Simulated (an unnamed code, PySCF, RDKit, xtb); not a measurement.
**Isomers of C5H10Se, a sample narrowed down**

Which of a sample of isomers of C5H10Se is the most stable in the gas at 298.15 K, and what are its properties? The sample is small against all isomers, and the most stable one of this formula need not be in it.

The funnel: GFN2-xTB relaxations, single points with a density functional, relaxations at B3LYP-D3(BJ)/def2-SVP, harmonic vibrations (at GFN2-xTB), and a last energy at a higher level. All values are calculated.

1 further run of the same task is left out (set aside as unsound or not needed).

**1. Possible bonding patterns**

Isomers were taken from a list of plausible structures; this is a sample, not all of them. That gives 14 candidates.

```
label                 SMILES     spin
 c156      C=C[C@H](C)C[SeH]  singlet
 c173           CC/C=C/[Se]C  singlet
 c189    C=C(C)[C@H](C)[SeH]  singlet
 c285             CCCCC=[Se]  singlet
 c339  C[Se][C@@H]1C[C@@H]1C  singlet
 c368          C=C(C)CC[SeH]  singlet
 c413         CC(C)(C)C=[Se]  singlet
 c451           C/C=C/[Se]CC  singlet
 c467            C[Se]C1CCC1  singlet
 c508           CCC(=[Se])CC  singlet
 c621           CCCC(C)=[Se]  singlet
 c716             C=CCC[Se]C  singlet
 c933      C=CC[C@H](C)[SeH]  singlet
 c990           [SeH]CC1CCC1  singlet
```

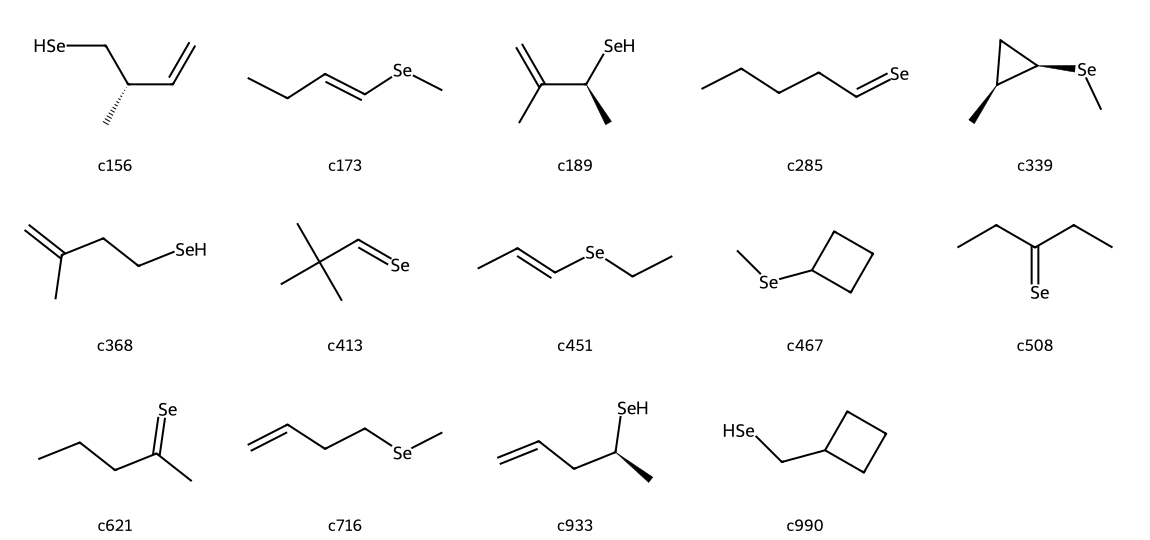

Structural formulas of the candidates.

Candidates are built by distance geometry, with a force field where one applies, in up to four conformers (letters a to d).

**2. First filter: tight binding**

All 44 starts are relaxed the same way. One of them, c451b (taken from a list of plausible isomers, embedded by distance geometry and UFF), in full:

start.xyz

```xyz
16
c451b
C      3.697940     1.780339    -1.034251
C      2.285514     2.096938    -1.472175
C      1.381143     1.153492    -1.831941
C     -1.039134     1.293359    -0.520628
C     -1.167405    -0.146695    -0.165396
Se    -0.364859     1.552783    -2.348895
H      4.205909     2.714314    -0.737452
H      3.677429     1.059790    -0.205559
H      4.213710     1.325764    -1.941125
H      1.947788     3.150464    -1.380681
H      1.734960     0.144220    -1.891194
H     -0.315462     1.813237     0.227975
H     -2.010766     1.851069    -0.397201
H     -1.522033    -0.263177     0.862561
H     -0.165131    -0.627626    -0.204694
H     -1.869313    -0.645335    -0.924118
```

On the command line:

```sh
$ xtb start.xyz --gfn 2 --opt
```

The program printed, cut to the lines that bear on the results:

```text
* xtb version 6.7.1
[...]
          :  # basis functions                  40          :
[...]
          :  # electrons                        36          :
[...]
          :  Hamiltonian                  GFN2-xTB          :
[...]
          :  net charge                          0          :
          :  unpaired electrons                  0          :
[...]
   *** convergence criteria satisfied after 12 iterations ***
[...]
   *** GEOMETRY OPTIMIZATION CONVERGED AFTER 64 ITERATIONS ***
[...]
   *** convergence criteria satisfied after 3 iterations ***
[...]
         ::                     SUMMARY                     ::
         :::::::::::::::::::::::::::::::::::::::::::::::::::::
         :: total energy             -18.940455818388 Eh    ::
         :: gradient norm              0.000614366031 Eh/a0 ::
         :: HOMO-LUMO gap              3.708909337704 eV    ::
         ::.................................................::
         :: SCC energy               -19.205591931042 Eh    ::
         :: -> isotropic ES            0.003816160431 Eh    ::
         :: -> anisotropic ES          0.003151343566 Eh    ::
         :: -> anisotropic XC          0.012250612926 Eh    ::
         :: -> dispersion             -0.009927215908 Eh    ::
         :: repulsion energy           0.265136112654 Eh    ::
         :: add. restraining           0.000000000000 Eh    ::
         :: total charge              -0.000000000000 e     ::
         :::::::::::::::::::::::::::::::::::::::::::::::::::::
[...]
        18        2.0000           -0.3512409              -9.5578 (HOMO)
        19                         -0.2149409              -5.8488 (LUMO)
[...]
          | TOTAL ENERGY              -18.940455818388 Eh   |
          | GRADIENT NORM               0.000614366031 Eh/α |
          | HOMO-LUMO GAP               3.708909337704 eV   |
           -------------------------------------------------
[...]
```

**3. The minima found**

44 of the 44 relaxations converged; 2 ended on a minimum already found. 42 distinct structures remain, the lowest 22 here:

```
label  start           SMILES after     spin  energy (kcal/mol)
c621b  drawn           CCCC(C)=[Se]  singlet                0.0
c508a  drawn           CCC(=[Se])CC  singlet                0.4
c508c  drawn           CCC(=[Se])CC  singlet                0.4
c508d  drawn           CCC(=[Se])CC  singlet                0.9
c990b  drawn           [SeH]CC1CCC1  singlet                1.1
c508b  drawn           CCC(=[Se])CC  singlet                1.3
c990a  drawn           [SeH]CC1CCC1  singlet                2.4
c990c  drawn           [SeH]CC1CCC1  singlet                2.6
c413a  drawn         CC(C)(C)C=[Se]  singlet                3.0
c467a  drawn            C[Se]C1CCC1  singlet                5.2
c467b  drawn            C[Se]C1CCC1  singlet                5.2
c285b  drawn             CCCCC=[Se]  singlet                5.2
c285c  drawn             CCCCC=[Se]  singlet                6.1
c285a  drawn             CCCCC=[Se]  singlet                6.4
c189b  drawn    C=C(C)[C@H](C)[SeH]  singlet                9.6
c189c  drawn    C=C(C)[C@H](C)[SeH]  singlet               10.1
c339b  drawn  C[Se][C@@H]1C[C@@H]1C  singlet               10.3
c339a  drawn  C[Se][C@@H]1C[C@@H]1C  singlet               10.4
c368d  drawn          C=C(C)CC[SeH]  singlet               10.5
c189a  drawn    C=C(C)[C@H](C)[SeH]  singlet               11.1
c368b  drawn          C=C(C)CC[SeH]  singlet               11.4
c368c  drawn          C=C(C)CC[SeH]  singlet               12.0
```

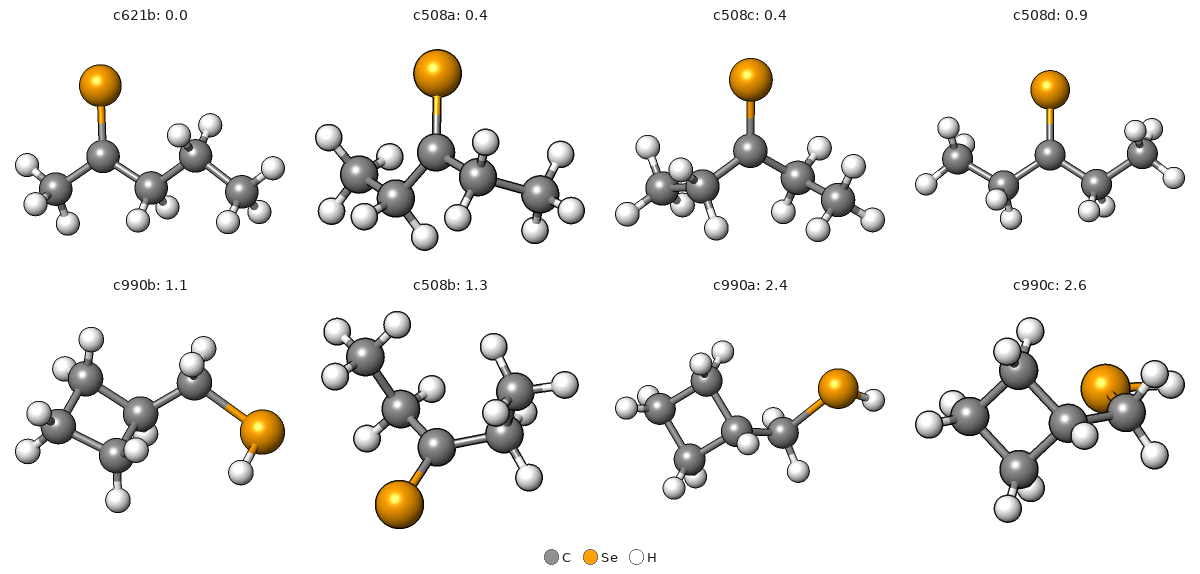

The 8 lowest minima that did not fall apart, with their GFN2-xTB energies in kcal/mol.

**4. Second filter: single points**

A choice of the minima (the low ones first, few conformers of a pattern, up to a cap) and the lowest that fell apart get a single point at r2SCAN-D4/def2-SVP on the tight-binding geometry, and one at HF/STO-3G for comparison. The lowest singlets are also tried as triplets at the same geometry (label ending in t). Within 30 kcal/mol but not screened, among others: c508d, c508b, c990c, c285a, c189a, c368c, c368a, c173a, c451b, c173b and 13 more. The first, c621b:

input.yaml

```yaml
crystal:
  periodic: [false, false, false]
  atoms:
    - symbol: C
      position_ang: [3.140897, 2.105668, -1.353518]
    - symbol: C
      position_ang: [1.744986, 1.670388, -1.776269]
    - symbol: C
      position_ang: [0.999249, 0.994953, -0.631294]
    - symbol: C
      position_ang: [-0.401087, 0.576885, -0.933931]
    - symbol: C
      position_ang: [-1.211590, 0.168002, 0.248948]
    - symbol: Se
      position_ang: [-1.095300, 0.568389, -2.560211]
    - symbol: H
      position_ang: [3.089673, 2.811178, -0.526441]
    - symbol: H
      position_ang: [3.654430, 2.586998, -2.181717]
    - symbol: H
      position_ang: [3.731803, 1.248158, -1.036251]
    - symbol: H
      position_ang: [1.173634, 2.539165, -2.110181]
    - symbol: H
      position_ang: [1.814787, 0.978993, -2.617571]
    - symbol: H
      position_ang: [0.980014, 1.657941, 0.240911]
    - symbol: H
      position_ang: [1.551570, 0.098450, -0.321612]
    - symbol: H
      position_ang: [-0.619807, -0.421594, 0.948429]
    - symbol: H
      position_ang: [-1.549169, 1.062056, 0.777134]
    - symbol: H
      position_ang: [-2.091243, -0.394622, -0.052410]
basis:
  gaussian:
    orbitals: def2-SVP
hamiltonian:
  xc: {name: r2SCAN}
  dispersion: d4
scf:
  lower_state_search: "off"
```

On the command line:

```sh
$ dft run input.yaml --threads 4 --pin off --max-ram 7830MiB --events-out events.jsonl --progress --plain --runs-dir runs
```

The program printed, cut to the lines that bear on the results:

```text
Warning: RAYON_NUM_THREADS=4 ignored (pool sized by the plan → 4); use --threads N
Functional definition: r2SCAN
  name "r2SCAN"
[...]
1716 factors; their error is unknown
[...]
mean field -70682.10565324 eV, -2597.5194727048 hartree, gradient 6.6e-6 eV, S^2 0.000000; 0 other end points of the search recorded, 0 dependent functions left out
reference -70682.10566449 eV, -2597.5194731181 hartree; 37, 37 occupied and 115, 115 virtual orbitals, 1716 factors
Total energy: -70682.20173807 eV, -2597.5230037571 hartree
Checks for a lower state left out: stability, starts, cluster_reference, orbital_swaps, neighbouring_geometries, increment
```

Wall time 2.1 s (4 threads of Arm Neoverse V2, shared host); peak memory 0.22 GiB.

Relative energies in kcal/mol, each column from its lowest structure that stays in one piece:

```
 label                 SMILES     spin  GFN2-xTB  HF/STO-3G  r2SCAN-D4/def2-SVP
 c508a           CCC(=[Se])CC  singlet       0.4       17.1                 0.0
 c621b           CCCC(C)=[Se]  singlet       0.0       16.7                 0.1
 c508c           CCC(=[Se])CC  singlet       0.4       17.2                 0.8
 c189b    C=C(C)[C@H](C)[SeH]  singlet       9.6       24.6                 3.4
 c189c    C=C(C)[C@H](C)[SeH]  singlet      10.1       25.4                 4.5
 c368d          C=C(C)CC[SeH]  singlet      10.5       24.5                 5.2
 c413a         CC(C)(C)C=[Se]  singlet       3.0       21.5                 5.2
 c285b             CCCCC=[Se]  singlet       5.2       20.0                 6.1
 c368b          C=C(C)CC[SeH]  singlet      11.4       24.8                 6.6
 c285c             CCCCC=[Se]  singlet       6.1       20.5                 6.6
 c990b           [SeH]CC1CCC1  singlet       1.1        2.8                 9.0
 c990a           [SeH]CC1CCC1  singlet       2.4        3.7                10.5
 c339a  C[Se][C@@H]1C[C@@H]1C  singlet      10.4       14.2                10.5
 c339b  C[Se][C@@H]1C[C@@H]1C  singlet      10.3       14.3                11.0
 c467a            C[Se]C1CCC1  singlet       5.2        0.0                11.3
 c467b            C[Se]C1CCC1  singlet       5.2        0.4                11.6
 c621a          CC#CCC.[SeH2]  singlet      33.7       65.6                36.0
c621bt           CCCC(C)=[Se]  triplet         –          –                40.0
c508at           CCC(=[Se])CC  triplet         –          –                40.6
```

**5. Third filter: density-functional geometries**

6 candidates are relaxed at B3LYP-D3(BJ)/def2-SVP (chosen among the lowest in one piece, one conformer a pattern). The first, c508a:

input.yaml

```yaml
crystal:
  periodic: [false, false, false]
  atoms:
    - {symbol: C, position_ang: [-1.879240, 0.078479, -1.628603]}
    - {symbol: C, position_ang: [-0.825745, -0.181337, -0.564577]}
    - {symbol: C, position_ang: [-0.666287, 0.896802, 0.454601]}
    - {symbol: C, position_ang: [0.479570, 0.726801, 1.402662]}
    - {symbol: C, position_ang: [1.726728, 1.431696, 0.858061]}
    - {symbol: Se, position_ang: [-1.704426, 2.324164, 0.547890]}
    - {symbol: H, position_ang: [-2.858527, 0.197345, -1.171695]}
    - {symbol: H, position_ang: [-1.647821, 0.988751, -2.176785]}
    - {symbol: H, position_ang: [-1.920359, -0.751423, -2.329578]}
    - {symbol: H, position_ang: [0.149921, -0.346400, -1.035500]}
    - {symbol: H, position_ang: [-1.066499, -1.107090, -0.027649]}
    - {symbol: H, position_ang: [0.228257, 1.171047, 2.366990]}
    - {symbol: H, position_ang: [0.698587, -0.333499, 1.548153]}
    - {symbol: H, position_ang: [2.544442, 1.342427, 1.568316]}
    - {symbol: H, position_ang: [1.516468, 2.486723, 0.697708]}
    - {symbol: H, position_ang: [2.037281, 0.993127, -0.087672]}
basis:
  gaussian:
    orbitals: def2-SVP
hamiltonian:
  xc: {name: B3LYP}
  dispersion: d3bj
scf:
  lower_state_search: "off"
relax:
  f_tol: 0.006
```

On the command line:

```sh
$ dft run input.yaml --threads 4 --pin off --max-ram 7830MiB --events-out events.jsonl --progress --plain --runs-dir runs
```

The program printed, cut to the lines that bear on the results:

```text
Warning: RAYON_NUM_THREADS=4 ignored (pool sized by the plan → 4); use --threads N
[...]
Functional definition: B3LYP
  name "B3LYP"
[...]
1716 factors; integrals over basis functions are off by at most 3.0e-4 eV
[...]
mean field -70686.67958542 eV, -2597.6875616120 hartree, gradient 6.9e-6 eV, S^2 0.000000; 0 other end points of the search recorded, 0 dependent functions left out
[...]
Atom 12 at     0.680077    -0.333399     1.541161 Å, force     0.000570     0.000167     0.000715 eV/Å
Atom 13 at     2.598393     1.261502     1.541595 Å, force    -0.000419     0.000233     0.000066 eV/Å
Atom 14 at     1.584147     2.512364     0.767995 Å, force     0.001438     0.000816     0.000485 eV/Å
Atom 15 at     2.026238     1.037817    -0.129781 Å, force    -0.000785    -0.000784    -0.001165 eV/Å
Dipole moment:     0.338053    -0.410307    -0.052007 e Å
Checks for a lower state left out: stability, starts, cluster_reference, orbital_swaps, neighbouring_geometries, increment
```

Wall time 18 s (4 threads of Arm Neoverse V2, shared host); peak memory 0.43 GiB.

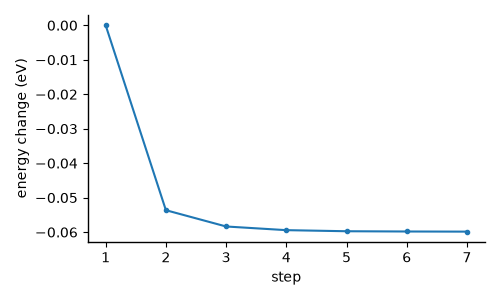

Energy along the run, all evaluated steps.

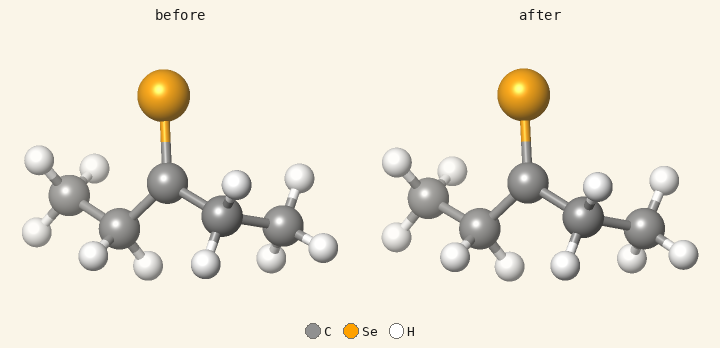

Before and after, at one scale.

After the run. Bond lengths: C1–C2 1.521 Å, C2–C3 1.505 Å, C3–C4 1.509 Å, C4–C5 1.539 Å, C3–Se6 1.779 Å, C1–H7 1.100 Å, C1–H8 1.100 Å, C1–H9 1.101 Å, C2–H10 1.108 Å, C2–H11 1.109 Å, C4–H12 1.099 Å, C4–H13 1.105 Å, C5–H14 1.101 Å, C5–H15 1.100 Å, C5–H16 1.102 Å. Some angles: C1–C2–C3 118.1°, C2–C3–C4 114.8°, C2–C3–Se6 124.0°, C4–C3–Se6 121.1°, C3–C4–C5 111.6°, C1–C2–H10 110.6°, C1–C2–H11 110.3°, C3–C2–H10 107.0°, C3–C2–H11 106.0°, C2–C1–H7 111.1°.

**6. Ranking at B3LYP-D3(BJ)/def2-SVP**

```
label     spin  r2SCAN-D4/def2-SVP (kcal/mol)  B3LYP-D3(BJ)/def2-SVP, relaxed (kcal/mol)  time
c508a  singlet                            0.0                                        0.0  18 s
c621b  singlet                            0.1                                        0.1  40 s
c189b  singlet                            3.4                                        1.8  40 s
c368d  singlet                            5.2                                        3.1  46 s
c413a  singlet                            5.2                                        3.6  51 s
c285b  singlet                            6.1                                        5.5  26 s
```

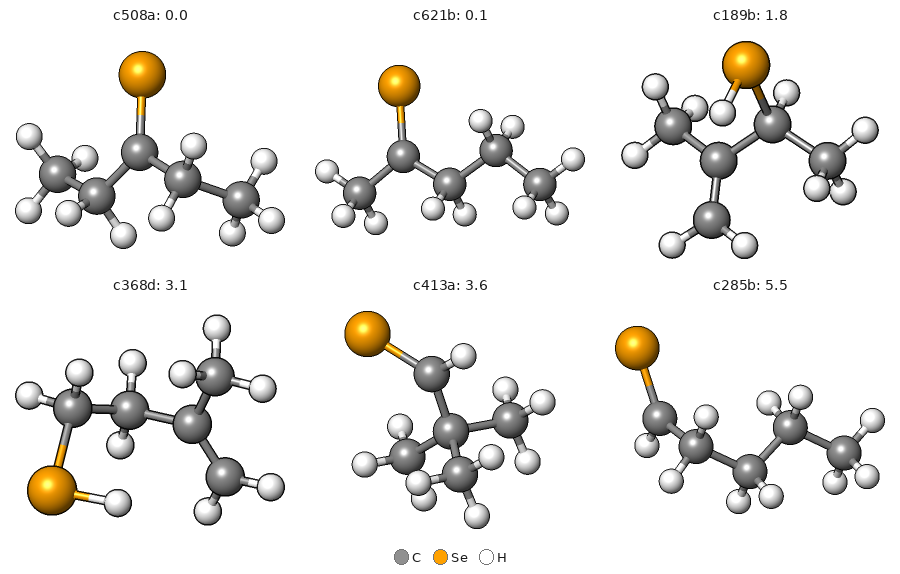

The relaxed structures, with energies at B3LYP-D3(BJ)/def2-SVP in kcal/mol.

**7. Vibrations and thermal terms**

The lowest few in one piece go on as finalists (c285b drops out). In this search the thermal terms come from GFN2-xTB at its own nearest minimum. The first, c508a:

start.xyz

```xyz
16
c508a
C     -1.886889     0.052548    -1.655696
C     -0.848861    -0.150455    -0.562251
C     -0.691915     0.927486     0.475746
C      0.481854     0.744982     1.406361
C      1.748553     1.428661     0.861973
Se    -1.750602     2.351461     0.599386
H     -2.893166     0.173511    -1.228781
H     -1.673387     0.960413    -2.239635
H     -1.895870    -0.810534    -2.339456
H      0.152451    -0.324702    -1.003356
H     -1.057112    -1.085185    -0.003132
H      0.238438     1.171144     2.390193
H      0.680077    -0.333399     1.541161
H      2.598393     1.261502     1.541595
H      1.584147     2.512364     0.767995
H      2.026238     1.037817    -0.129781
```

On the command line:

```sh
$ xtb start.xyz --gfn 2 --ohess tight
```

The program printed, cut to the lines that bear on the results:

```text
[...]
         ::                     SUMMARY                     ::
         :::::::::::::::::::::::::::::::::::::::::::::::::::::
         :: total energy             -18.960484791674 Eh    ::
         :: gradient norm              0.000258195325 Eh/a0 ::
         :: HOMO-LUMO gap              1.509364761949 eV    ::
         ::.................................................::
         :: SCC energy               -19.208723648318 Eh    ::
         :: -> isotropic ES            0.006271394785 Eh    ::
         :: -> anisotropic ES          0.002629895509 Eh    ::
         :: -> anisotropic XC          0.011958399683 Eh    ::
         :: -> dispersion             -0.010780712935 Eh    ::
         :: repulsion energy           0.248238856644 Eh    ::
         :: add. restraining           0.000000000000 Eh    ::
         :: total charge              -0.000000000000 e     ::
         :::::::::::::::::::::::::::::::::::::::::::::::::::::
[...]
          | TOTAL ENERGY              -18.960484791675 Eh   |
          | TOTAL ENTHALPY            -18.815160725378 Eh   |
          | TOTAL FREE ENERGY         -18.857999404598 Eh   |
          | GRADIENT NORM               0.000258173790 Eh/α |
[...]
```

**8. Zero-point energy and free-energy terms**

As xtb prints them, at 298.15 K, with its own treatment of low modes:

```
label               SMILES     spin  lowest mode (cm⁻¹)  zero-point (kcal/mol)  G − E (kcal/mol)
c508a         CCC(=[Se])CC  singlet                  47                   85.5              64.3
c621b         CCCC(C)=[Se]  singlet                 44i                   85.1              64.2
c189b  C=C(C)[C@H](C)[SeH]  singlet                  58                   82.0              60.9
c368d        C=C(C)CC[SeH]  singlet                  47                   82.2              61.0
c413a       CC(C)(C)C=[Se]  singlet                  42                   85.1              64.3
```

c621b keeps an imaginary mode, a small one that points to a nearly free motion; the harmonic terms are rough for it.

**9. Last filter: a higher level**

Each finalist gets a single point at CCSD(T)/def2-SVP + MP2/def2-TZVPP - MP2/def2-SVP.

c508a, CCSD(T)/def2-SVP:

input.yaml

```yaml
crystal:
  periodic: [false, false, false]
  atoms:
    - {symbol: C, position_ang: [-1.886889, 0.052548, -1.655696]}
    - {symbol: C, position_ang: [-0.848861, -0.150455, -0.562251]}
    - {symbol: C, position_ang: [-0.691915, 0.927486, 0.475746]}
    - {symbol: C, position_ang: [0.481854, 0.744982, 1.406361]}
    - {symbol: C, position_ang: [1.748553, 1.428661, 0.861973]}
    - {symbol: Se, position_ang: [-1.750602, 2.351461, 0.599386]}
    - {symbol: H, position_ang: [-2.893166, 0.173511, -1.228781]}
    - {symbol: H, position_ang: [-1.673387, 0.960413, -2.239635]}
    - {symbol: H, position_ang: [-1.895870, -0.810534, -2.339456]}
    - {symbol: H, position_ang: [0.152451, -0.324702, -1.003356]}
    - {symbol: H, position_ang: [-1.057112, -1.085185, -0.003132]}
    - {symbol: H, position_ang: [0.238438, 1.171144, 2.390193]}
    - {symbol: H, position_ang: [0.680077, -0.333399, 1.541161]}
    - {symbol: H, position_ang: [2.598393, 1.261502, 1.541595]}
    - {symbol: H, position_ang: [1.584147, 2.512364, 0.767995]}
    - {symbol: H, position_ang: [2.026238, 1.037817, -0.129781]}
basis:
  gaussian:
    orbitals: def2-SVP
correlation:
  method: ccsd_t
  frozen_orbitals: {C: 1, Se: 9, H: 0}
```

On the command line:

```sh
$ dft run input.yaml --threads 4 --pin off --max-ram 7830MiB --events-out events.jsonl --progress --plain --runs-dir runs
```

The program printed, cut to the lines that bear on the results:

```text
Warning: RAYON_NUM_THREADS=4 ignored (pool sized by the plan → 4); use --threads N
Functional definition: HF
  name "HF"
[...]
1562 factors; integrals over basis functions are off by at most 1.2e-3 eV
[...]
mean field -70601.17362392 eV, -2594.5452754848 hartree, gradient 3.8e-6 eV, S^2 0.000000; 0 other end points of the search recorded, 0 dependent functions left out; unrestricted orbitals would lower it
14 core orbitals not correlated: weight in the atoms' cores, before any rotation towards them, 1.000 or more for the frozen orbitals, at most 0.000 for the correlated occupied ones
reference -70601.17362392 eV, -2594.5452754848 hartree; 23, 23 occupied and 115, 115 virtual orbitals, 1562 factors
second order -25.82650809 eV of doubles, -0.00000000 eV of singles
cycle   1  -26.55473278 eV  change   -7.3e-1 eV  update   1.3e-1
[...]
cycle   9  -27.47037576 eV  change   -2.0e-5 eV  update   4.4e-5
perturbative correction -0.94961308 eV, -0.0348976371 hartree
Total energy: -70629.59361277 eV, -2595.5896908111 hartree
```

It took 45 s on 4 threads of Arm Neoverse V2, shared host; peak memory 1.5 GiB.

**10. c508a at MP2/def2-TZVPP**

Edit input.yaml of step 9 so:

```diff
@@ -21,5 +21,5 @@
   gaussian:
-    orbitals: def2-SVP
+    orbitals: def2-TZVPP
 correlation:
-  method: ccsd_t
+  method: mp2
   frozen_orbitals: {C: 1, Se: 9, H: 0}
```

On the command line:

```sh
$ dft run input.yaml --threads 4 --pin off --max-ram 7830MiB --events-out events.jsonl --progress --plain --runs-dir runs
```

The program printed, cut to the lines that bear on the results:

```text
Warning: RAYON_NUM_THREADS=4 ignored (pool sized by the plan → 4); use --threads N
[... 2 set-up lines as earlier in the session ...]
[...]
2039 factors; integrals over basis functions are off by at most 1.0e-3 eV
[...]
mean field -70615.01217161 eV, -2595.0538327323 hartree, gradient 1.8e-6 eV, S^2 0.000000; 0 other end points of the search recorded, 0 dependent functions left out; unrestricted orbitals would lower it
[...]
14 core orbitals not correlated: weight in the atoms' cores, before any rotation towards them, 1.000 or more for the frozen orbitals, at most 0.000 for the correlated occupied ones
reference -70615.01217161 eV, -2595.0538327323 hartree; 23, 23 occupied and 306, 306 virtual orbitals, 2039 factors
second order -30.94085278 eV of doubles, -0.00000000 eV of singles
Total energy: -70645.95302440 eV, -2596.1908880997 hartree
```

Wall time 12 s (4 threads of Arm Neoverse V2, shared host); peak memory 1.3 GiB.

(Continued in part 2 of 2.)
